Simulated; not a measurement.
# BiAs: a trial structure relaxed

Where does BiAs go from the start given, CaSi type (Cmcm, No. 63)?

Method: DFT PBE, scalar-relativistic, plane waves, PAW.

### 1 The structure to begin with

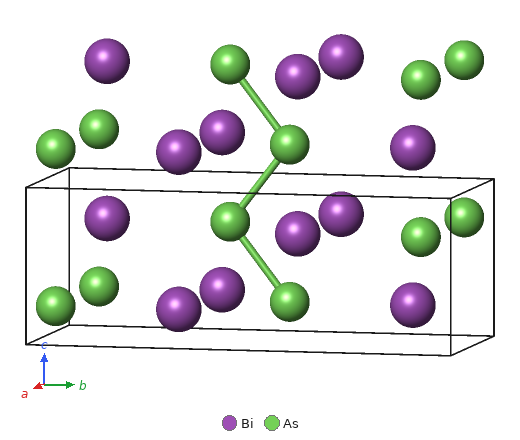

Start, viewed slightly off an axis; bismuth purple, arsenic green. 1×1×2 cells are drawn. The cell drawn here is the conventional one.

Structure file:

```
CELL_PARAMETERS angstrom
2.46518 -5.79774 0.00000
2.46518 5.79774 0.00000
0.00000 0.00000 4.19994
ATOMIC_POSITIONS crystal
Bi 0.64000 0.36000 0.25000
Bi 0.36000 0.64000 0.75000
As 0.93000 0.07000 0.25000
As 0.07000 0.93000 0.75000
```

This is candidate A: CaSi type (Cmcm, No. 63).

### 2 A first look at the start (candidate A)

The input, input.yaml:

```yaml
crystal:
  lattice:
    - [2.465180202, -5.7977386232, 0.0]
    - [2.465180202, 5.7977386232, 0.0]
    - [0.0, 0.0, 4.1999366404]
  atoms:
    - { symbol: Bi, position: [0.64, 0.36, 0.25] }
    - { symbol: Bi, position: [0.36, 0.64, 0.75] }
    - { symbol: As, position: [0.93, 0.07, 0.25] }
    - { symbol: As, position: [0.07, 0.93, 0.75] }
basis:
  ecutwfc: 420
kpoints:
  mp_grid: { grid: [4, 4, 4] }
hamiltonian:
  xc: pbe
scf:
  occupations: { method: gaussian, width: 0.1 }
  lower_state_search: "off"
output:
  forces: true
  stress: true
  eigenvalues: true
```

On the command line:

```sh
$ dft run input.yaml --threads 1 --pin off --max-ram 2560MiB --backend cpu --events-out ev --progress --plain --runs-dir out
```

Log (excerpt; [...] marks lines left out):

```text
[...]
SCF converged after 8 iterations
Free energy (F): -34503.734280 eV
[...]
E sigma→0 (E₀):  -34503.726719 eV
Entropy (-TS):   -0.015121 eV (-3.780 meV/atom)
Fermi energy:    9.486622 eV
[...]
--- Forces (eV/Å), atoms counted from 1 ---
  atom   1  Bi     0.00000000    -0.27537190     0.00000000
  atom   2  Bi     0.00000000     0.27537190     0.00000000
  atom   3  As     0.00000000     1.30181284     0.00000000
  atom   4  As     0.00000000    -1.30181284     0.00000000
[...]
--- Stress (GPa, compression-positive) ---
       -4.116109       0.000000       0.000000
        0.000000      -2.838586       0.000000
        0.000000       0.000000      -5.163462
  P = ⅓ Tr σ = -4.0394 GPa (-40.394 kbar)
--- Band table (eV; the first three rows and the last of 21) ---
[...]
```

Wall time 6.5 s (1 thread of Arm Neoverse V1, shared host); peak memory 0.4 GiB.

The probe gives pressure -4.0 GPa, largest force 1.30 eV/Å, gap on this mesh none (metal). With stress or forces this large, a rough relaxation on a coarse mesh goes ahead of the careful one.

### 3 Coarse relaxation (candidate A)

Edit input.yaml of step 2 so:

```diff
@@ -23 +23,6 @@
   eigenvalues: true
+relax:
+  adjacent_minimum: "off"
+  f_tol: 0.04
+  max_steps: 70
+  cell: { stress_tol: 0.4 }
```

On the command line:

```sh
$ dft run input.yaml --threads 1 --pin off --max-ram 2560MiB --backend cpu --events-out ev --progress --plain --runs-dir out
```

Log:

```text
Warning: RAYON_NUM_THREADS=1 ignored (pool sized by the plan → 1); use --threads N
Engine: dft, aarch64-unknown-linux-gnu
Pseudopotentials: kind: paw
Pseudopotential: Bi, paw, valence charge 15, recommended cutoff 420 eV (normal), Bi.paw
Pseudopotential: As, paw, valence charge 15, recommended cutoff 420 eV (normal), As.paw
Functional definition: PBE
  parameter kappa = 0.804
  parameter beta = 0.06672455060314922
  exchange = pbe_x(kappa = kappa, mu = beta*pi^2/3)
  correlation = pbe_c(beta = beta)
Crystal: 4 atoms, lattice volume = 120.055 Å³
Basis set: ecut = 420 eV, 2345 PW (Γ), exchange–correlation on 90×90×60 points (8 copies of the dense FFT grid, shifted against one another)
Bands: 36, of which v1, the nominal top of the filled ones, is band 30 counted from 1 (29 counted from 0)
Symmetry: 8 space group operations
Space group: Cmcm (ITA 63), of the structure as read, at distance tolerance 4.9e-5 Å
k-points: 21 of 64
Non-local potential: Bi, projectors of the file, l = 0: 2, l = 1: 2, l = 2: 2, l = 3: 2
Non-local potential: As, projectors of the file, l = 0: 2, l = 1: 2, l = 2: 3, l = 3: 1
PAW form: soft (Blöchl's): semilocal exchange-correlation on the pseudo side does not see the compensation charge
PAW one-centre angular grid: Bi, 590 points (default); XC on 64 Gauss nodes
PAW one-centre angular grid: As, 590 points (default); XC on 64 Gauss nodes
Initial density: superposition of atomic densities (neutral atoms: chi_scale 0, normalization atom), corrected by the library's trained network
Initial wavefunctions: pseudopotential atomic-orbital guess
Functional: x = pbe(κ = 0.804, μ = 0.2195149727645171), c = pbe(β = 0.06672455060314922)
SCF iter   1: F=—  HF=-34503.742264 eV  |F-HF|=—  |Δ(HF+E_count)|=         —  Δρ=2.88e-3  dr2=3.21e-2  ethr=1.77e-3  ⟨swp⟩=6.8  Hψ=3066  notcnv=0
preconditioner: auto → Kerker (q_TF=auto, 2.430 Å⁻¹)  [metal: Δε(μ)=0.079 eV  Ē_g=7.640 eV  σ=0.100 eV  W_gap=0.41  n_scr=26 (ndim 8)  ℏωp=15.2 eV  f_vac=0.000  D(μ)=2.74/eV (n_scr^D=12)]
SCF iter   2: F=—  HF=-34503.736728 eV  |F-HF|=—  |Δ(HF+E_count)|=   5.54e-3  Δρ=1.82e-3  dr2=1.22e-2  ethr=5.36e-5  ⟨swp⟩=1.0  Hψ=926  notcnv=0
SCF iter   3: F=—  HF=-34503.734462 eV  |F-HF|=—  |Δ(HF+E_count)|=   2.27e-3  Δρ=5.78e-4  dr2=8.68e-4  ethr=2.03e-5  ⟨swp⟩=2.0  Hψ=850  notcnv=0
SCF iter   4: F=—  HF=-34503.734298 eV  |F-HF|=—  |Δ(HF+E_count)|=   1.64e-4  Δρ=2.33e-4  dr2=1.44e-4  ethr=1.45e-6  ⟨swp⟩=2.0  Hψ=1364  notcnv=0
SCF iter   5: F=—  HF=-34503.734280 eV  |F-HF|=—  |Δ(HF+E_count)|=   1.75e-5  Δρ=1.20e-4  dr2=3.25e-5  ethr=2.40e-7  ⟨swp⟩=2.0  Hψ=1370  notcnv=0
SCF iter   6: F=—  HF=-34503.734279 eV  |F-HF|=—  |Δ(HF+E_count)|=   7.05e-7  Δρ=4.85e-5  dr2=4.83e-6  ethr=5.42e-8  ⟨swp⟩=2.0  Hψ=1371  notcnv=0
SCF iter   7: F=—  HF=-34503.734280 eV  |F-HF|=—  |Δ(HF+E_count)|=   1.64e-7  Δρ=1.45e-5  dr2=3.24e-7  ethr=8.06e-9  ⟨swp⟩=2.0  Hψ=1161  notcnv=0
SCF iter   8: F=-34503.734280 eV  HF=-34503.734280 eV  |F-HF|=7.31e-9  |Δ(HF+E_count)|=   2.39e-8  Δρ=3.78e-6  dr2=3.70e-8  ethr=1.67e-10  ⟨swp⟩=8.3  Hψ=3204  notcnv=0
SCF 1 converged in 8 iterations: F = -34503.734280 eV  dr2 = 3.70e-8
relax step   1: F+E_penalty+E_count = -34503.73427962 eV  Δ(F+E_penalty+E_count) = +0.000e0 eV  max|allowed force component| = 1.302e0 eV/Å  Δτ_max = 0.0000 Å  P = -4.039 GPa  Ω = 120.055 Å³  (8 SCF iters, dr2 threshold 1.00e-7 eV, accepted)
Crystal: 4 atoms, lattice volume = 109.069 Å³
Basis set: ecut = 420 eV, 2139 PW (Γ), exchange–correlation on 90×90×60 points (8 copies of the dense FFT grid, shifted against one another)
Initial density: handed on by an earlier stage of this run
Initial wavefunctions: those handed on with the density
iter 1 solved again at ethr=6.92e-5 eV; its pass at ethr=3.10e-3 eV (dr2=4.15e-2 eV) is discarded
SCF iter   1: F=—  HF=-34504.379808 eV  |F-HF|=—  |Δ(HF+E_count)|=         —  Δρ=5.78e-3  dr2=4.12e-2  ethr=6.92e-5  ⟨swp⟩=2.3  Hψ=3991  notcnv=0
preconditioner: auto → Resta (q_TF=auto, 2.470 Å⁻¹)  ε∞=4.9  [insulator: Δε(μ)=0.149 eV  Ē_g=8.025 eV  σ=0.100 eV  W_gap=0.64  n_scr=26 (ndim 8)  ℏωp=15.9 eV  f_vac=0.000  D(μ)=1.58/eV (n_scr^D=8)  ε∞_Penn≈4.9]
SCF iter   2: F=—  HF=-34504.374462 eV  |F-HF|=—  |Δ(HF+E_count)|=   5.35e-3  Δρ=3.10e-3  dr2=9.42e-3  ethr=6.87e-5  ⟨swp⟩=1.9  Hψ=829  notcnv=0
SCF iter   3: F=—  HF=-34504.374148 eV  |F-HF|=—  |Δ(HF+E_count)|=   3.14e-4  Δρ=7.45e-4  dr2=7.28e-4  ethr=1.57e-5  ⟨swp⟩=2.6  Hψ=1286  notcnv=0
SCF iter   4: F=—  HF=-34504.374194 eV  |F-HF|=—  |Δ(HF+E_count)|=   4.59e-5  Δρ=1.56e-4  dr2=4.22e-5  ethr=1.21e-6  ⟨swp⟩=2.0  Hψ=1389  notcnv=0
SCF iter   5: F=—  HF=-34504.374178 eV  |F-HF|=—  |Δ(HF+E_count)|=   1.59e-5  Δρ=6.56e-5  dr2=4.97e-6  ethr=7.03e-8  ⟨swp⟩=2.0  Hψ=1391  notcnv=0
SCF iter   6: F=—  HF=-34504.374180 eV  |F-HF|=—  |Δ(HF+E_count)|=   1.90e-6  Δρ=2.29e-5  dr2=7.22e-7  ethr=8.29e-9  ⟨swp⟩=2.0  Hψ=1389  notcnv=0
SCF iter   7: F=-34504.374180 eV  HF=-34504.374180 eV  |F-HF|=1.32e-8  |Δ(HF+E_count)|=   4.65e-7  Δρ=4.61e-6  dr2=3.39e-8  ethr=6.67e-10  ⟨swp⟩=5.7  Hψ=2839  notcnv=0
SCF 2 converged in 7 iterations: F = -34504.374180 eV  dr2 = 3.39e-8
relax step   2: F+E_penalty+E_count = -34504.37418004 eV  Δ(F+E_penalty+E_count) = -6.399e-1 eV  max|allowed force component| = 9.739e-1 eV/Å  Δτ_max = 0.1655 Å  P = -1.488 GPa  Ω = 109.069 Å³  energy of the carried Pulay correction = +1.842e-3 eV  (7 SCF iters, dr2 threshold 4.00e-7 eV, accepted)
Crystal: 4 atoms, lattice volume = 105.385 Å³
Basis set: ecut = 420 eV, 2073 PW (Γ), exchange–correlation on 90×90×60 points (8 copies of the dense FFT grid, shifted against one another)
iter 1 solved again at ethr=1.23e-4 eV; its pass at ethr=3.10e-3 eV (dr2=7.38e-2 eV) is discarded
SCF iter   1: F=—  HF=-34504.686852 eV  |F-HF|=—  |Δ(HF+E_count)|=         —  Δρ=7.36e-3  dr2=7.44e-2  ethr=1.23e-4  ⟨swp⟩=1.0  Hψ=3700  notcnv=0
preconditioner: auto → Kerker (q_TF=auto, 2.484 Å⁻¹)  [metal: Δε(μ)=0.053 eV  Ē_g=8.264 eV  σ=0.100 eV  W_gap=0.28  n_scr=26 (ndim 8)  ℏωp=16.2 eV  f_vac=0.000  D(μ)=2.82/eV (n_scr^D=24)]
SCF iter   2: F=—  HF=-34504.679909 eV  |F-HF|=—  |Δ(HF+E_count)|=   6.94e-3  Δρ=4.36e-3  dr2=2.54e-2  ethr=1.23e-4  ⟨swp⟩=1.0  Hψ=757  notcnv=0
SCF iter   3: F=—  HF=-34504.678092 eV  |F-HF|=—  |Δ(HF+E_count)|=   1.82e-3  Δρ=9.68e-4  dr2=2.16e-3  ethr=4.23e-5  ⟨swp⟩=2.8  Hψ=1457  notcnv=0
SCF iter   4: F=—  HF=-34504.677761 eV  |F-HF|=—  |Δ(HF+E_count)|=   3.30e-4  Δρ=4.66e-4  dr2=6.18e-4  ethr=3.60e-6  ⟨swp⟩=2.0  Hψ=1380  notcnv=0
SCF iter   5: F=—  HF=-34504.677681 eV  |F-HF|=—  |Δ(HF+E_count)|=   7.99e-5  Δρ=1.46e-4  dr2=4.75e-5  ethr=1.03e-6  ⟨swp⟩=3.0  Hψ=1397  notcnv=0
SCF iter   6: F=—  HF=-34504.677668 eV  |F-HF|=—  |Δ(HF+E_count)|=   1.32e-5  Δρ=3.84e-5  dr2=2.79e-6  ethr=7.92e-8  ⟨swp⟩=2.0  Hψ=936  notcnv=0
SCF iter   7: F=-34504.677668 eV  HF=-34504.677668 eV  |F-HF|=1.39e-8  |Δ(HF+E_count)|=   8.74e-8  Δρ=1.07e-5  dr2=2.21e-7  ethr=6.67e-10  ⟨swp⟩=7.0  Hψ=3678  notcnv=0
SCF 3 converged in 7 iterations: F = -34504.677668 eV  dr2 = 2.21e-7
relax step   3: F+E_penalty+E_count = -34504.67766813 eV  Δ(F+E_penalty+E_count) = -3.035e-1 eV  max|allowed force component| = 3.694e-1 eV/Å  Δτ_max = 0.1967 Å  P = +0.909 GPa  Ω = 105.385 Å³  energy of the carried Pulay correction = +2.499e-3 eV  (7 SCF iters, dr2 threshold 4.00e-7 eV, accepted)
[... 13 lines left out ...]
relax step   4: F+E_penalty+E_count = -34504.86727569 eV  Δ(F+E_penalty+E_count) = -1.896e-1 eV  max|allowed force component| = 1.522e-1 eV/Å  Δτ_max = 0.1972 Å  P = +0.058 GPa  Ω = 109.544 Å³  energy of the carried Pulay correction = +1.758e-3 eV  (8 SCF iters, dr2 threshold 4.00e-7 eV, accepted)
[... 12 lines left out ...]
relax step   5: F+E_penalty+E_count = -34505.08309208 eV  Δ(F+E_penalty+E_count) = -2.158e-1 eV  max|allowed force component| = 1.337e-1 eV/Å  Δτ_max = 0.1290 Å  P = +0.484 GPa  Ω = 110.493 Å³  energy of the carried Pulay correction = +1.593e-3 eV  (7 SCF iters, dr2 threshold 4.00e-7 eV, accepted)
[... 11 lines left out ...]
relax step   6: F+E_penalty+E_count = -34505.10801849 eV  Δ(F+E_penalty+E_count) = -2.493e-2 eV  max|allowed force component| = 2.537e-1 eV/Å  Δτ_max = 0.0749 Å  P = -0.215 GPa  Ω = 112.424 Å³  energy of the carried Pulay correction = +1.261e-3 eV  (6 SCF iters, dr2 threshold 4.00e-7 eV, accepted)
[... 9 lines left out ...]
relax step   7: F+E_penalty+E_count = -34505.13903472 eV  Δ(F+E_penalty+E_count) = -3.102e-2 eV  max|allowed force component| = 1.617e-2 eV/Å  Δτ_max = 0.0264 Å  P = +0.063 GPa  Ω = 112.524 Å³  energy of the carried Pulay correction = +1.244e-3 eV  (5 SCF iters, dr2 threshold 4.00e-7 eV, accepted)
Initial wavefunctions: pseudopotential atomic-orbital guess (no wavefunctions were taken with the density)
iter 1 solved again at ethr=1.53e-7 eV; its pass at ethr=3.10e-3 eV (dr2=9.19e-5 eV) is discarded
SCF iter   1: F=—  HF=-34505.137105 eV  |F-HF|=—  |Δ(HF+E_count)|=         —  Δρ=3.65e-4  dr2=4.95e-6  ethr=1.53e-7  ⟨swp⟩=3.2  Hψ=5063  notcnv=0
preconditioner: auto → Resta (q_TF=auto, 2.457 Å⁻¹)  ε∞=4.4  [insulator: Δε(μ)=0.317 eV  Ē_g=8.442 eV  σ=0.100 eV  W_gap=0.66  n_scr=26 (ndim 8)  ℏωp=15.7 eV  f_vac=0.000  D(μ)=1.46/eV (n_scr^D=4)  ε∞_Penn≈4.4]
SCF iter   2: F=—  HF=-34505.138158 eV  |F-HF|=—  |Δ(HF+E_count)|=   1.05e-3  Δρ=1.85e-4  dr2=1.34e-6  ethr=8.25e-9  ⟨swp⟩=2.0  Hψ=956  notcnv=0
SCF iter   3: F=—  HF=-34505.138521 eV  |F-HF|=—  |Δ(HF+E_count)|=   3.63e-4  Δρ=8.69e-6  dr2=2.12e-8  ethr=2.23e-9  ⟨swp⟩=2.0  Hψ=978  notcnv=0
SCF iter   4: F=—  HF=-34505.138522 eV  |F-HF|=—  |Δ(HF+E_count)|=   5.05e-7  Δρ=3.11e-6  dr2=6.73e-9  ethr=3.54e-11  ⟨swp⟩=2.0  Hψ=1388  notcnv=0
iter 5 did not close the SCF: its close was put off for the readings that it lacked (scf_convergence_deferred on its scf_iter line)
SCF iter   5: F=-34505.138522 eV  HF=-34505.138522 eV  |F-HF|=5.62e-9  |Δ(HF+E_count)|=   4.87e-8  Δρ=1.16e-6  dr2=1.46e-9  ethr=1.12e-11  ⟨swp⟩=2.0  Hψ=1388  notcnv=0
SCF iter   6: F=-34505.138522 eV  HF=-34505.138522 eV  |F-HF|=3.64e-11  |Δ(HF+E_count)|=   6.00e-9  Δρ=1.80e-7  dr2=4.48e-11  ethr=2.43e-12  ⟨swp⟩=2.4  Hψ=2447  notcnv=0
SCF 8 converged in 6 iterations: F = -34505.138522 eV  dr2 = 4.48e-11
relax step   8: F+E_penalty+E_count = -34505.13852190 eV  Δ(F+E_penalty+E_count) = +5.128e-4 eV  max|allowed force component| = 1.616e-2 eV/Å  Δτ_max = 0.0000 Å  P = +0.060 GPa  Ω = 112.524 Å³  stress off target by 3.01e-1 GPa  SCF on the basis re-selected at this cell (its energy is not comparable with the rows above)  (6 SCF iters)
basis re-selected at this cell: Δ(F+E_penalty+E_count) = +5.128e-4 eV, ΔP = -0.004 GPa vs the last step (what re-selecting the basis moved, of the pressure what is left beyond the Pulay correction that the steps carried, after the strain that the cell walked since its last selection, with what the two solves' SCF thresholds leave and, on support functions, any second-order correction that the steps lacked; it is no measure of the basis error at this ecutwfc). This SCF's stress stands 3.01e-1 GPa from its target on what of the cell is left free (relax.cell.stress_tol is 4.00e-1 GPa) and its largest allowed force component is 1.62e-2 eV/Å (relax.f_tol is 4.00e-2 eV/Å): within both
SCF converged after 6 iterations
Free energy (F): -34505.138522 eV
Harris-Foulkes:  -34505.138522 eV  (|F-HF|=3.64e-11)
Internal energy: -34505.131232 eV  (E = F + TS)
E sigma→0 (E₀):  -34505.134877 eV
Entropy (-TS):   -0.007290 eV (-1.822 meV/atom)
Fermi energy:    9.940073 eV
--- Per-component energies (eV) ---
  E_band       = -678.039100
  E_kinetic    = 807.613170
  E_local      = -6563.440658  (includes V_loc(G=0)·N_el)
  E_nonlocal   = -220.608922
  E_hartree    = 2925.497092
  E_xc         = -460.424915
  E_vxc        = -446.043908  (∫ρ·V_xc dr)
  E_paw        = -24995.632518  (= ΣΔE_a)
  E_vpaw       = -106.552145  (= ΣTr[D̂ρ^β])
  E_aug_tail   = -0.000874  (compensation charges beyond the density's cutoff)
  E_ewald      = -5998.133606
  E_smearing   = -0.007290  (= −TS)
  E_closure    = 0.000000  (closes the sum)
  Σ components = -34505.138522   (vs F -34505.138522, Δ=0.00e0)
--- Forces (eV/Å), atoms counted from 1 ---
  atom   1  Bi     0.00000000     0.01616267     0.00000000
  atom   2  Bi     0.00000000    -0.01616267     0.00000000
  atom   3  As     0.00000000    -0.00540610     0.00000000
  atom   4  As     0.00000000     0.00540610     0.00000000
  max |Σ_I F_I| component: 8.67e-19 eV/Å
--- Stress (GPa, compression-positive) ---
        0.301175       0.000000       0.000000
        0.000000      -0.115503       0.000000
        0.000000       0.000000      -0.006903
  P = ⅓ Tr σ = 0.0596 GPa (0.596 kbar)
--- Band table (eV; the first three rows and the last of 21) ---
  k-point 0: bands = ["-25.3528", "-25.3525", "-25.3489", "-25.3486", "-25.3405", "-25.3404", "-25.3404", "-25.3390", "-25.3371", "-25.3367", "-12.9761", "-12.9695", "-12.9673", "-12.9589", "-12.9528", "-12.9405", "-12.9280", "-12.9264", "-12.9135", "-12.9006", "-3.5506", "-1.1758", "1.1155", "3.0568", "4.8561", "6.5122", "7.0783", "7.9369", "8.4861", "9.6818", "13.2264", "13.6011", "13.7930", "13.8051", "13.9623", "14.6957"]
  k-point 1: bands = ["-25.3527", "-25.3525", "-25.3486", "-25.3484", "-25.3405", "-25.3404", "-25.3401", "-25.3392", "-25.3370", "-25.3367", "-12.9720", "-12.9697", "-12.9666", "-12.9662", "-12.9472", "-12.9352", "-12.9275", "-12.9225", "-12.9138", "-12.9079", "-3.1046", "-0.7905", "0.0432", "2.1164", "5.3244", "7.2462", "7.6524", "8.5045", "8.8123", "9.0217", "11.8388", "11.9048", "12.6291", "12.7816", "13.8100", "14.5502"]
  k-point 2: bands = ["-25.3525", "-25.3525", "-25.3483", "-25.3483", "-25.3404", "-25.3404", "-25.3397", "-25.3397", "-25.3369", "-25.3369", "-12.9751", "-12.9751", "-12.9647", "-12.9647", "-12.9328", "-12.9328", "-12.9223", "-12.9223", "-12.9168", "-12.9168", "-1.8326", "-1.8326", "0.4862", "0.4862", "6.6118", "6.6118", "9.2057", "9.2057", "9.4010", "9.4010", "10.3914", "10.3914", "10.4933", "10.4933", "14.4143", "14.4143"]
  k-point 20: bands = ["-25.3525", "-25.3525", "-25.3483", "-25.3483", "-25.3405", "-25.3405", "-25.3396", "-25.3396", "-25.3369", "-25.3369", "-12.9734", "-12.9734", "-12.9637", "-12.9637", "-12.9404", "-12.9404", "-12.9184", "-12.9184", "-12.9156", "-12.9156", "-1.5572", "-1.5572", "-0.1287", "-0.1287", "8.5692", "8.5692", "8.8427", "8.8427", "9.0904", "9.0904", "10.5651", "10.5651", "11.0764", "11.0764", "11.5774", "11.5774"]
--- Relaxed structure (7 steps of the walk, 7 accepted, 1 SCFs on fresh bases) ---
  F+E_penalty+E_count = -34505.13852190 eV   max|allowed force component| = 1.616e-2 eV/Å   (the final SCF, on the basis selected at the relaxed cell)
  cell:  # Å, volume = 112.5235 Å³
    - [2.1330812393981557, -6.106753955746793, 0.0]
    - [2.1330812393981557, 6.106753955746793, 0.0]
    - [0.0, 0.0, 4.31912220079736]
  atoms:
    - { symbol: Bi, position: [0.6376456794248923, 0.36235432057510775, 0.25] }
    - { symbol: Bi, position: [0.36235432057510775, 0.6376456794248923, 0.75] }
    - { symbol: As, position: [0.8644308802235732, 0.13556911977642677, 0.25] }
    - { symbol: As, position: [0.13556911977642677, 0.8644308802235732, 0.75] }
```

It took 54 s on 1 thread of Arm Neoverse V1, shared host; peak memory 0.42 GiB.

The steps of the relaxation:

```csv
step,E - E(step 1) (eV/cell),largest force component (eV/Å),pressure (GPa),volume (Å³)
1,0.0000,1.3018,-4.04,120.05
2,-0.6399,0.9739,-1.49,109.07
3,-0.9434,0.3694,0.91,105.38
4,-1.1330,0.1522,0.06,109.54
5,-1.3488,0.1337,0.48,110.49
6,-1.3737,0.2537,-0.22,112.42
7,-1.4048,0.0162,0.06,112.52
8,-1.4042,0.0162,0.06,112.52
```

Step 1 is the start. Step 8 repeats the geometry before it on a plane-wave basis chosen anew for that cell, so its energy need not be comparable with the rows above.

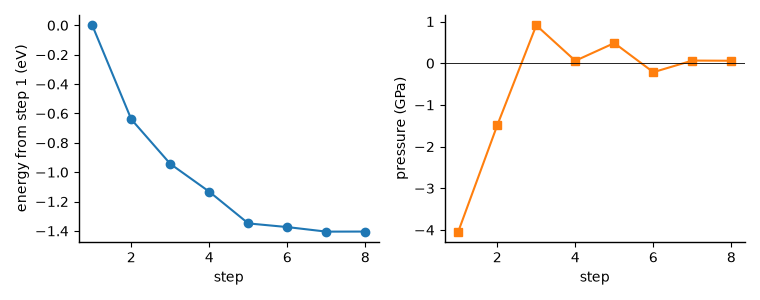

Energy and pressure along the relaxation.

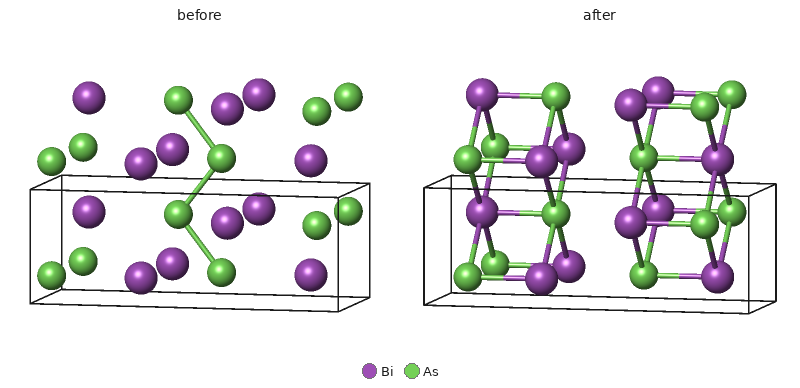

Before and after, at one scale.

Lengths and angles in the start's conventional setting:

|  | before | after | change |
| --- | --- | --- | --- |
| a (Å) | 4.930 | 4.266 | -13.5 % |
| b (Å) | 11.595 | 12.214 | +5.3 % |
| c (Å) | 4.200 | 4.319 | +2.8 % |
| volume (Å³/atom) | 30.01 | 28.13 | -6.3 % |
| shortest distance (Å) | 2.654 | 2.770 | +4.4 % |
| space group (0.01 Å) | Cmcm | Cmcm | same |

The run keeps the 8 symmetry operations of the start, so it could not have lowered the symmetry.

(Continued in part 2 of 2.)
